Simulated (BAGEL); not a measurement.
**HF/6-31G(d) (density fitting with qzvpp-jkfit, spherical functions) run of CH5BN2 (SMILES B1NCN1)**

Aim: the electronic atomisation energy of CH5BN2 at HF/6-31G* (density fitting with qzvpp-jkfit, spherical functions), from 5 runs. 

Program for the calculation: BAGEL 1.2.2.

16 further runs of the same task are left out: 16 set aside as unsound or not needed.

**1. The structure to begin with**

CH5BN2 has 9 atoms, charge 0, and is taken as a singlet. As SMILES, `B1NCN1`. Geometry: relaxed at PBE0-D4/def2-TZVP.

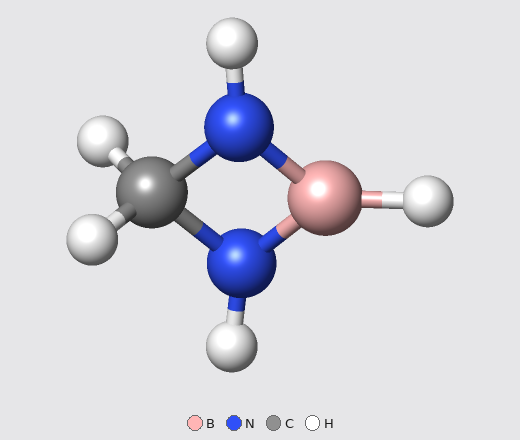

Viewed from a chosen angle; boron pink, nitrogen blue, carbon grey, hydrogen white.

**2. A single-point energy at HF/6-31G(d) (density fitting with qzvpp-jkfit, spherical functions)**

File input.json:

```json
{ "bagel" : [

{
  "title" : "molecule",
  "basis" : "6-31gs.json",
  "df_basis" : "qzvpp-jkfit",
  "angstrom" : true,
  "geometry" : [
    { "atom" : "B", "xyz" : [      -0.538100,       0.903800,      -0.424200 ] },
    { "atom" : "N", "xyz" : [       0.763900,       0.350100,      -0.630900 ] },
    { "atom" : "C", "xyz" : [       0.430100,      -0.702400,       0.322000 ] },
    { "atom" : "N", "xyz" : [      -0.891500,      -0.116200,       0.513500 ] },
    { "atom" : "H", "xyz" : [      -1.109600,       1.851900,      -0.864600 ] },
    { "atom" : "H", "xyz" : [       1.686500,       0.722000,      -0.761500 ] },
    { "atom" : "H", "xyz" : [       0.420000,      -1.707100,      -0.117100 ] },
    { "atom" : "H", "xyz" : [       1.046900,      -0.704100,       1.228600 ] },
    { "atom" : "H", "xyz" : [      -1.719800,      -0.644400,       0.717000 ] }
  ]
},

{
  "title" : "hf"
},

{
  "title" : "print",
  "file" : "orbitals.molden",
  "orbitals" : true
}

]}
```

The basis set 6-31G* is read from a file made from the Basis Set Exchange's data (not shown).

On the command line:

```
$ BAGEL_NUM_THREADS=1 BAGEL input.json > input.out
```

Log:

```text
* using 1 threads per process

  ===============================================================
  ===============================================================

  *** Geometry ***

  { "atom" : "B", "xyz" : [     -1.016862,      1.707934,     -0.801622 ] },
  { "atom" : "N", "xyz" : [      1.443562,      0.661593,     -1.192228 ] },
  { "atom" : "C", "xyz" : [      0.812771,     -1.327344,      0.608492 ] },
[... 5 lines of this table left out ...]
  { "atom" : "H", "xyz" : [     -3.249951,     -1.217740,      1.354934 ] },

  Number of auxiliary basis functions:      394

  Since a DF basis is specified, we compute 2- and 3-index integrals:
    o Being stored without compression. Storage requirement is 0.014 GB

  Number of basis functions:       66
  Number of electrons      :       30

    * METHOD: MOLECULE                             0.14

  *** RHF ***

  === Nuclear Repulsion ===
   114.5976913755

      * DIIS with orbital gradients will be used.

  === RHF iteration (6-31gs.json) ===
      0       -174.15493056          0.02644730           0.03
      1       -174.31696375          0.01448534           0.03
      2       -174.37439144          0.00193351           0.03
[... 9 lines of this table left out ...]
     12       -174.37583608          0.00000001           0.03
    * SCF iteration converged.

    * Permanent dipole moment:
           (   -0.219295,     0.363822,    -0.169274) a.u.

    * METHOD: HF                                   0.47

    * METHOD: PRINT                                0.01

  ===============================================================
```

Wall time 0.77 s (1 thread of Arm Neoverse V1, shared host).

**3. The B atom**

File hf.json:

```json
{ "bagel" : [

{
  "title" : "molecule",
  "basis" : "6-31gs.json",
  "df_basis" : "qzvpp-jkfit",
  "angstrom" : true,
  "geometry" : [
    { "atom" : "B", "xyz" : [    0.000000,    0.000000,    0.000000 ] }
  ]
},
{
  "title" : "uhf",
  "nopen" : 1
},
{
  "title" : "print",
  "file" : "orbitals.molden",
  "orbitals" : true
}

]}
```

The basis set 6-31G* is read from a file made from the Basis Set Exchange's data (not shown).

On the command line:

```
$ BAGEL_NUM_THREADS=1 BAGEL hf.json > hf.out
```

Log:

```text
* using 1 threads per process

  ===============================================================
  ===============================================================

  *** Geometry ***

  { "atom" : "B", "xyz" : [      0.000000,      0.000000,      0.000000 ] },

  Number of auxiliary basis functions:       75

  Since a DF basis is specified, we compute 2- and 3-index integrals:
    o Being stored without compression. Storage requirement is 0.000 GB

  Number of basis functions:       14
  Number of electrons      :        5

    * METHOD: MOLECULE                             0.01

  *** Open-shell HF ***

  === Nuclear Repulsion ===
     0.0000000000

      * DIIS with orbital gradients will be used.

  === UHF iteration (6-31gs.json) ===
      0        -24.51186099          0.00975244           0.00
      1        -24.51999017          0.00446414           0.00
      2        -24.52154717          0.00204962           0.00
      3        -24.52196699          0.00003083           0.00
      4        -24.52197076          0.00001308           0.00
      5        -24.52197131          0.00000319           0.00
      6        -24.52197135          0.00000010           0.00
      7        -24.52197135          0.00000001           0.00
    * SCF iteration converged.

    * S^2 (UHF) is 0.7538

    * Permanent dipole moment:
           (   -0.000000,    -0.000000,    -0.000000) a.u.

    * METHOD: UHF                                  0.02

    * METHOD: PRINT                                0.00

  ===============================================================
```

Run time: 0.16 s. Hardware: 1 thread of Arm Neoverse V1, shared host.

**4. The C atom, same level**

File job.json:

```json
{ "bagel" : [

{
  "title" : "molecule",
  "basis" : "6-31gs.json",
  "df_basis" : "qzvpp-jkfit",
  "angstrom" : true,
  "geometry" : [
    { "atom" : "C", "xyz" : [       0.000000,       0.000000,       0.000000 ] }
  ]
},

{
  "title" : "uhf",
  "nopen" : 2
},

{
  "title" : "print",
  "file" : "orbitals.molden",
  "orbitals" : true
}

]}
```

The basis set 6-31G* is read from a file made from the Basis Set Exchange's data (not shown).

On the command line:

```
$ BAGEL_NUM_THREADS=1 BAGEL job.json > job.out
```

Log:

```text
* using 1 threads per process

  ===============================================================
  ===============================================================

  *** Geometry ***

  { "atom" : "C", "xyz" : [      0.000000,      0.000000,      0.000000 ] },

  Number of auxiliary basis functions:       75

  Since a DF basis is specified, we compute 2- and 3-index integrals:
    o Being stored without compression. Storage requirement is 0.000 GB

  Number of basis functions:       14
  Number of electrons      :        6

    * METHOD: MOLECULE                             0.01

  *** Open-shell HF ***

  === Nuclear Repulsion ===
     0.0000000000

      * DIIS with orbital gradients will be used.

  === UHF iteration (6-31gs.json) ===
      0        -37.66117580          0.01874557           0.00
      1        -37.67797810          0.00625814           0.00
      2        -37.68011489          0.00248107           0.00
      3        -37.68056677          0.00007728           0.00
      4        -37.68057114          0.00001903           0.00
      5        -37.68057148          0.00000256           0.00
      6        -37.68057148          0.00000067           0.00
      7        -37.68057148          0.00000000           0.00
    * SCF iteration converged.

    * S^2 (UHF) is 2.0047

    * Permanent dipole moment:
           (   -0.000000,    -0.000000,    -0.000000) a.u.

    * METHOD: UHF                                  0.02

    * METHOD: PRINT                                0.00

  ===============================================================
```

Wall time 0.16 s (1 thread of Arm Neoverse V1, shared host).

**5. The H atom**

File hf.json:

```json
{ "bagel" : [

{
  "title" : "molecule",
  "basis" : "6-31gs.json",
  "df_basis" : "qzvpp-jkfit",
  "angstrom" : "true",
  "geometry" : [
    { "atom" : "H", "xyz" : [       0.000000,       0.000000,       0.000000 ] }
  ]
},

{ "title" : "uhf", "nopen" : 1 },

{ "title" : "print", "file" : "orbitals.molden", "orbitals" : "true" }

]}
```

The basis set 6-31G* is read from a file made from the Basis Set Exchange's data (not shown).

On the command line:

```
$ BAGEL_NUM_THREADS=1 BAGEL hf.json > hf.out
```

Log:

```text
* using 1 threads per process

  ===============================================================
  ===============================================================

  *** Geometry ***

  { "atom" : "H", "xyz" : [      0.000000,      0.000000,      0.000000 ] },

  Number of auxiliary basis functions:       18

  Since a DF basis is specified, we compute 2- and 3-index integrals:
    o Being stored without compression. Storage requirement is 0.000 GB

  Number of basis functions:        2
  Number of electrons      :        1

    * METHOD: MOLECULE                             0.01

  *** Open-shell HF ***

  === Nuclear Repulsion ===
     0.0000000000

      * DIIS with orbital gradients will be used.

  === UHF iteration (6-31gs.json) ===
      0         -0.49072816          0.08996690           0.00
      1         -0.49744587          0.02923745           0.00
      2         -0.49815036          0.00947238           0.00
      3         -0.49823291          0.00000000           0.00
    * SCF iteration converged.

    * S^2 (UHF) is 0.7500

    * Permanent dipole moment:
           (    0.000000,     0.000000,     0.000000) a.u.

    * METHOD: UHF                                  0.01

    * METHOD: PRINT                                0.00

  ===============================================================
```

It took 0.14 s on 1 thread of Arm Neoverse V1, shared host.

**6. The N atom, same level**

File job.json:

```json
{ "bagel": [

{
  "title": "molecule",
  "basis": "6-31gs.json",
  "df_basis": "qzvpp-jkfit",
  "angstrom": "true",
  "geometry": [
    { "atom": "N", "xyz": [    0.000000,    0.000000,    0.000000 ] }
  ]
},
{
  "title": "uhf",
  "charge": 0,
  "nopen": 3
},
{
  "title": "print",
  "file": "orbitals.molden",
  "orbitals": "true"
}

]}
```

The basis set 6-31G* is read from a file made from the Basis Set Exchange's data (not shown).

On the command line:

```
$ BAGEL_NUM_THREADS=1 BAGEL job.json > job.out
```

Log:

```text
* using 1 threads per process

  ===============================================================
  ===============================================================

  *** Geometry ***

  { "atom" : "N", "xyz" : [      0.000000,      0.000000,      0.000000 ] },

  Number of auxiliary basis functions:       77

  Since a DF basis is specified, we compute 2- and 3-index integrals:
    o Being stored without compression. Storage requirement is 0.000 GB

  Number of basis functions:       14
  Number of electrons      :        7

    * METHOD: MOLECULE                             0.01

  *** Open-shell HF ***

  === Nuclear Repulsion ===
     0.0000000000

      * DIIS with orbital gradients will be used.

  === UHF iteration (6-31gs.json) ===
      0        -54.36942244          0.02035056           0.00
      1        -54.38283803          0.00678528           0.00
      2        -54.38465455          0.00243562           0.00
      3        -54.38499345          0.00010923           0.00
      4        -54.38499676          0.00002621           0.00
      5        -54.38499699          0.00000196           0.00
      6        -54.38499699          0.00000013           0.00
      7        -54.38499699          0.00000000           0.00
    * SCF iteration converged.

    * S^2 (UHF) is 3.7546

    * Permanent dipole moment:
           (   -0.000000,     0.000000,     0.000000) a.u.

    * METHOD: UHF                                  0.02

    * METHOD: PRINT                                0.00

  ===============================================================
```

Run time: 0.16 s. Hardware: 1 thread of Arm Neoverse V1, shared host.

**7. What came out**

At HF/6-31G* (density fitting with qzvpp-jkfit, spherical functions):

```
                     quantity          value
       molecule: total energy  -174.37584 Eh
      molecule: dipole moment         1.16 D
        molecule: HOMO energy      -10.22 eV
        molecule: LUMO energy        5.56 eV
      molecule: HOMO–LUMO gap       15.78 eV
         B atom: total energy   -24.52197 Eh
        B atom: dipole moment         0.00 D
                 B atom: ⟨S²⟩          0.754
         C atom: total energy   -37.68057 Eh
        C atom: dipole moment         0.00 D
                 C atom: ⟨S²⟩          2.005
         H atom: total energy    -0.49823 Eh
        H atom: dipole moment         0.00 D
                 H atom: ⟨S²⟩          0.750
         N atom: total energy   -54.38500 Eh
        N atom: dipole moment         0.00 D
                 N atom: ⟨S²⟩          3.755
electronic atomisation energy      24.820 eV
```

In words: Taking the molecule apart into free atoms costs 24.82 eV (572 kcal/mol), before zero-point energy and without spin-orbit coupling. Hartree–Fock lacks the correlation of the bonding pairs, which as a rule makes this value much too low; in minimal bases other errors can mask that.
